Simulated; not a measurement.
**Single-point calculation of BSiH₃OF₂**

System: BSiH₃OF₂.
Method: HF/cc-pVDZ, RHF.

The geometry comes from this level: PBE0-D4/def2-TZVP.

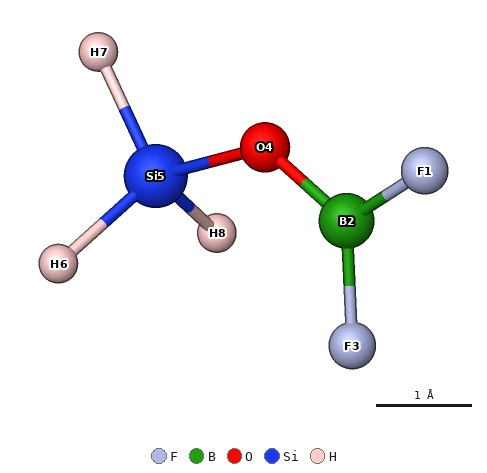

*The input geometry (ball-and-stick view, seen at a tilt; atoms are numbered from 1 in the order of the input).*

Bond lengths as drawn: B–F 1.32 to 1.33 Å, B–O 1.34 Å, H–Si 1.48 Å and O–Si 1.66 Å.

## Input
```yaml
crystal:
  periodic: [false, false, false]
  atoms:
    - {symbol: F, position_ang: [1.644600, -1.936200, 1.091800]}
    - {symbol: B, position_ang: [0.585700, -1.261700, 0.687700]}
    - {symbol: F, position_ang: [-0.607700, -1.793900, 0.922400]}
    - {symbol: O, position_ang: [0.726600, -0.084400, 0.064800]}
    - {symbol: Si, position_ang: [-0.345100, 1.014900, -0.568200]}
    - {symbol: H, position_ang: [-1.234600, 1.517600, 0.506100]}
    - {symbol: H, position_ang: [0.469500, 2.116500, -1.124900]}
    - {symbol: H, position_ang: [-1.146900, 0.370000, -1.635500]}
basis:
  gaussian:
    orbitals: cc-pVDZ
accuracy: high
hamiltonian:
  xc: hf
output: {orbitals: {seedname: orbitals}}
```

Command:
```bash
dft run job.yaml --threads 1 --pin off --max-ram 3480MiB --events-out events.jsonl --progress --plain --runs-dir runs
```

## Log
```
Functional definition: HF
  name "HF"
  exchange = exact_x
  correlation = 0
2009 factors; integrals over basis functions are off by at most 3.9e-9 eV
mean field evaluation 1: about -16033.3956 eV, gradient 4.0e1 eV
mean field evaluation 2: about -16033.4912 eV, gradient 4.0e1 eV
mean field evaluation 4: about -16036.5356 eV, gradient 2.6e0 eV
mean field evaluation 8: about -16036.5687 eV, gradient 2.3e-1 eV
mean field evaluation 16: about -16036.5688 eV, gradient 2.9e-8 eV
mean field -16036.56879920 eV, -589.3330333939 hartree, gradient 2.9e-8 eV, S^2 0.000000; 0 other end points of the search recorded, 0 dependent functions left out
reference -16036.56879920 eV, -589.3330333939 hartree; 24, 24 occupied and 65, 65 virtual orbitals, 2009 factors
Total energy: -16036.56879920 eV, -589.3330333939 hartree
```

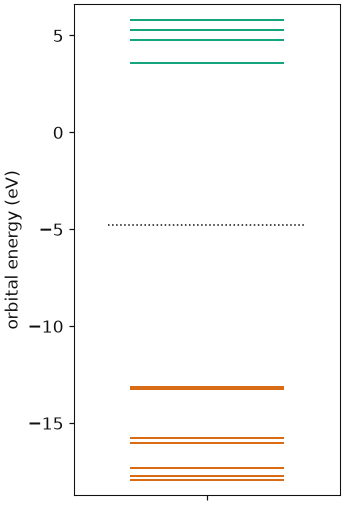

*Orbital energies near the frontier; the dotted line parts filled from empty levels, and levels within 0.02 eV of each other stand side by side.*

Highest filled −13.14 eV, lowest empty 3.60 eV, 16.74 eV apart.

## Key numbers

```json
{"quantity": "outcome", "value": "converged"}
{"quantity": "total energy", "value": "−589.333033 hartree"}
{"quantity": "basis functions", "value": "89"}
{"quantity": "SCF solution under orbital rotations", "value": "stable"}
{"quantity": "HOMO", "value": "−13.14 eV"}
{"quantity": "LUMO", "value": "3.60 eV"}
{"quantity": "hardware", "value": "1 thread of Arm Neoverse V2, 128 GiB of memory available, shared host"}
{"quantity": "wall time", "value": "3.3 s"}
{"quantity": "peak memory", "value": "0.25 GiB"}
```
